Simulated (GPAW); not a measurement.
# BAs (honeycomb bilayer): changed settings of a GW run in GPAW

What do changed inputs do to GW on BAs (honeycomb bilayer)?

Method: LDA and many-body steps on it, plane waves, in GPAW 26.7.0.

## (1) The structure

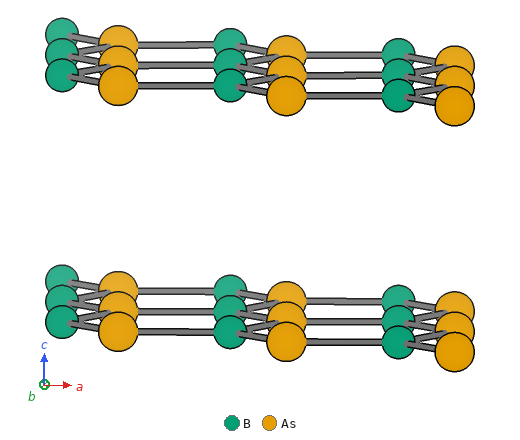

The cell as given, nearly edge on (boron teal, arsenic orange). 3×3×1 cells are drawn.

The cell holds 4 atoms: 2 B and 2 As. Cell: a = 3.345 Å, b = 3.345 Å, c = 14.600 Å, α = 90.0°, β = 90.0°, γ = 120.0°. It derives from BAs. Vacuum lies along c.

Structure file:

```cif
data_structure
_symmetry_space_group_name_H-M 'P 1'
_symmetry_Int_Tables_number 1
_cell_length_a 3.3453
_cell_length_b 3.3453
_cell_length_c 14.6000
_cell_angle_alpha 90.000
_cell_angle_beta 90.000
_cell_angle_gamma 120.000
_cell_volume 141.50
loop_
_atom_site_label
_atom_site_type_symbol
_atom_site_fract_x
_atom_site_fract_y
_atom_site_fract_z
_atom_site_occupancy
B1 B 0.33333 0.66667 0.35369 1
As2 As 0.66667 0.33333 0.35422 1
B3 B 0.33333 0.66667 0.64631 1
As4 As 0.66667 0.33333 0.64578 1
```

The structure was relaxed with LDA. The runs that relaxed it are not among those shown.

## (2) Base

This step: GPAW 26.7.0; G0W0 on LDA, plane waves, PAW.

G0W0 replaces the xc potential by the self-energy, built once from these orbitals. Only a window of levels is corrected, while the sums run over the empty bands that the input names.

Contents of run.py:

```python
import json
import numpy as np
from gpaw.mpi import world
from gpaw.response.g0w0 import G0W0

gw = G0W0('full.gpw',
    filename='gw',
    kpts=[0, 9],
    bands=(6, 10),
    ecut=24,
    nbands=37,
    truncation='2D',
    integrate_gamma='sphere',
    q0_correction=True,
    frequencies={'type': 'nonlinear', 'domega0': 0.15, 'omega2': 15.0},
    eta=0.1,
    nblocksmax=True)
gw.calculate()
res = {mode: {k: v for k, v in r.items() if k != 'sigma_eskwn'}
       for mode, r in gw.all_results.items()}

if world.rank == 0:
    with open('result.json', 'w') as f:
        json.dump(res, f, default=lambda x: x.tolist())
```

On the command line:

```sh
$ mpirun -n 8 gpaw python run.py
```

Numbers of over 12 decimals in the logs are rounded to 6 here.

The log of the run:

```text
Using integrator: PointIntegrator
NonLinearFrequencyDescriptor(from 0.000 to 34.623 eV, 119 points)
Nonperiodic BCs:  [False False  True]
Using integrator: PointIntegrator
NonLinearFrequencyDescriptor(from 0.000 to 34.623 eV, 119 points)
Nonperiodic BCs:  [False False  True]
Applying analytical 2D correction to W:
    Evaluating Gamma point contribution to W on a 15x15x1 grid
  ___  _ _ _
 |   || | | |
 | | || | | |
 |__ ||_____|
 |___|

BZ k-points: Symmetries present (total): 12

  [... matrices ...]
144 k-points: 12 x 12 x 1 Monkhorst-Pack grid + [1/24,1/24,0.000000]
19 k-points in the irreducible part of the Brillouin zone
       k-points in crystal coordinates                weights
   0:    -0.00000000   -0.00000000    0.00000000          1/144
   1:     0.08333333   -0.00000000    0.00000000          6/144
   2:     0.16666667   -0.08333333    0.00000000          6/144
   3:     0.16666667   -0.00000000    0.00000000          6/144
   4:     0.25000000   -0.08333333    0.00000000         12/144
   5:     0.25000000   -0.00000000    0.00000000          6/144
   6:     0.33333333   -0.16666667    0.00000000          6/144
   7:     0.33333333   -0.08333333    0.00000000         12/144
   8:     0.33333333   -0.00000000    0.00000000          6/144
   9:     0.33333333    0.33333333    0.00000000          2/144
          ...
  18:     0.50000000    0.50000000    0.00000000          3/144

Distributing spins, k-points and bands (1 x 2 x 4) over 2 processes
Number of blocks: 4

Quasi particle states:
k-points (IBZ indices): [0, 9]
Band range: (6, 10)
  [... matrices ...]
Computational parameters:
Plane wave cut-off: 24 eV
Number of bands: 37
Coulomb cutoff: 2D
Broadening: 0.1 eV

fxc modes: GW
Kernel: RPA
Using full-frequency real axis integration
Summing all q:

Calculating screened Coulomb potential
2D Coulomb truncation
NonLinearFrequencyDescriptor(from 0.000 to 34.623 eV, 119 points)
Removing empty qpoint cache files...

Calculating chi0 body with:
    Ground state adapter containing:
    Number of spins: 1
    Number of kpoints: 144
    Number of irreducible kpoints: 19
    Number of completely occupied states: 8
    Number of partially occupied states: 8
    Occupied states memory: 4.1015625 M / cpu

    Linear response parametrization:
    q_c: [-2.0816681711721685e-17, -2.0816681711721685e-17, 0.0]
    Number of frequency points: 119
    Planewave cutoff: 24.0
    Number of bands: 37
    Number of planewaves: 41
    Broadening (eta): 0.1
    comm.size: 8
    kncomm.size: 2
    blockcomm.size: 4

    Memory estimate of potentially large arrays:
        chi0_wGG: 0.763088 M / cpu
Integrating chi0 body.

Symmetries of q_c:
    Direct symmetries (Uq -> q): 12
    Indirect symmetries (TUq -> q): 12
In total 24 allowed symmetries.

  [... matrices ...]
19 groups of equivalent kpoints. 86.805556% reduction.

Integral kind: spectral function
Integrating chi0 head and wings.

Symmetries of q_c:
    Direct symmetries (Uq -> q): 12
    Indirect symmetries (TUq -> q): 12
In total 24 allowed symmetries.

  [... matrices ...]
19 groups of equivalent kpoints. 86.805556% reduction.

Integral kind: spectral function wings

Calculating chi0 body with:
    Ground state adapter containing:
    Number of spins: 1
    Number of kpoints: 144
    Number of irreducible kpoints: 19
    Number of completely occupied states: 8
    Number of partially occupied states: 8
[... the further q-points ...]

Results:
f:      Occupation numbers
eps:     KS-eigenvalues [eV]
vxc:     KS vxc [eV]
exx:     Exact exchange [eV]
sigma:   Self-energies [eV]
dsigma:  Self-energy derivatives
Z:       Renormalization factors
qp:      QP-energies [eV]

k-point 0 (0): (-0.000, -0.000, 0.000)                GW
band       f     eps     vxc     exx   sigma  dsigma       Z      qp
                                                                   GW
   6   1.000  -1.834 -15.686 -17.676   2.669  -0.417   0.706  -1.354
   7   1.000  -1.834 -15.686 -17.676   2.669  -0.417   0.706  -1.354
   8   0.000   3.079  -5.387  -2.311  -2.570  -0.373   0.728   3.447
   9   0.000   3.861 -16.269 -10.444  -3.444  -0.507   0.664   5.441

k-point 1 (9): (0.333, 0.333, 0.000)                GW
band       f     eps     vxc     exx   sigma  dsigma       Z      qp
                                                                   GW
   6   1.000  -0.636 -12.742 -13.176   1.048  -0.427   0.701  -0.206
   7   1.000  -0.008 -13.503 -13.586   0.877  -0.404   0.712   0.557
   8   0.000   0.164 -11.064  -7.940  -1.616  -0.452   0.689   1.203
   9   0.000   0.642 -11.583  -8.227  -1.695  -0.470   0.680   1.771
```

It took 3.1 min on 8 MPI ranks of Arm Neoverse V1, shared host; peak memory 3.8 GiB; 17 min of CPU time.

This step gave:

```yaml
g0w0_gap_on_the_points_computed: 0.6457 eV
least_direct_g0w0_gap_on_the_computed_points: 0.6457 eV
z_at_the_valence_top: 0.7123
z_at_the_conduction_bottom: 0.6885
starting_gap_on_the_mesh: 0.1721 eV
k_of_the_valence_top: 0.3333, 0.3333, 0
k_of_the_conduction_bottom: 0.3333, 0.3333, 0
```

The gap on the mesh goes from 0.17 eV to 0.65 eV, a correction of +0.47 eV.

## (3) Correction for sheets without truncation

Changes to run.py since step 2:

```diff
@@ -9,5 +9,4 @@
     bands=(6, 10),
-    ecut=24,
-    nbands=37,
-    truncation='2D',
+    ecut=32,
+    nbands=58,
     integrate_gamma='sphere',
```

On the command line:

```sh
$ mpirun -n 8 gpaw python run.py
```

The log of the run:

```text
Using integrator: PointIntegrator
NonLinearFrequencyDescriptor(from 0.000 to 42.962 eV, 132 points)
Nonperiodic BCs:  [False False  True]
Using integrator: PointIntegrator
NonLinearFrequencyDescriptor(from 0.000 to 42.962 eV, 132 points)
Nonperiodic BCs:  [False False  True]

--- the script ended with ---
AssertionError
```

Wall time 30 s (8 MPI ranks); peak memory 1.8 GiB.

The run stopped with an error after 30 s.

The fault put into this input: correction for sheets without truncation.

## (4) Side by side

Times are wall times on 8 MPI ranks of Arm Neoverse V1, shared host, good to a factor of about two.

```
 run     mesh  bands  screening cutoff (eV)  DFT gap (eV)  gap on the mesh (eV)  direct (eV)     time
base  12×12×1     37                     24         0.172                 0.646        0.646  3.1 min
```

## (5) Summary of results

```json
{
  "base": "0.646 eV",
  "known limits": "not at the basis limit; no spin-orbit coupling"
}
```

**Reading.** Bands and cutoff are finite, so the gap is not at the basis limit. The miss can reach some tenths of an eV and take either sign; the mesh is an error of its own. These stock PAW sets were not made for GW; the filled d or f shell of As lies in the frozen core, which bears on start and correction. In the G0W0 run levels were corrected at 2 k points alone, so a gap called «on the mesh» is the least over those, and an edge elsewhere would be missed. Mesh or cutoff lie under what a gap needs, so these runs test behaviour and cost; their gaps are not to be quoted. The many-body steps are scalar-relativistic: spin-orbit coupling is not in them.

[Paths, hosts, dates, memory and timing lines, banners, echoed tables and standing remarks are left out of the program output.]

[Logs are printed without paths, hosts, clocks, repeated set-up lines and the standing remarks that a program may print on its own settings, such as how far it seeks lower states.]

[Runs of the session that timed out or met a known fault of the program may be left out.]

[Hosts, paths, dates, database ids (printed as entryN), source tags and the programs' standing remarks are cut or masked in the printed files.]
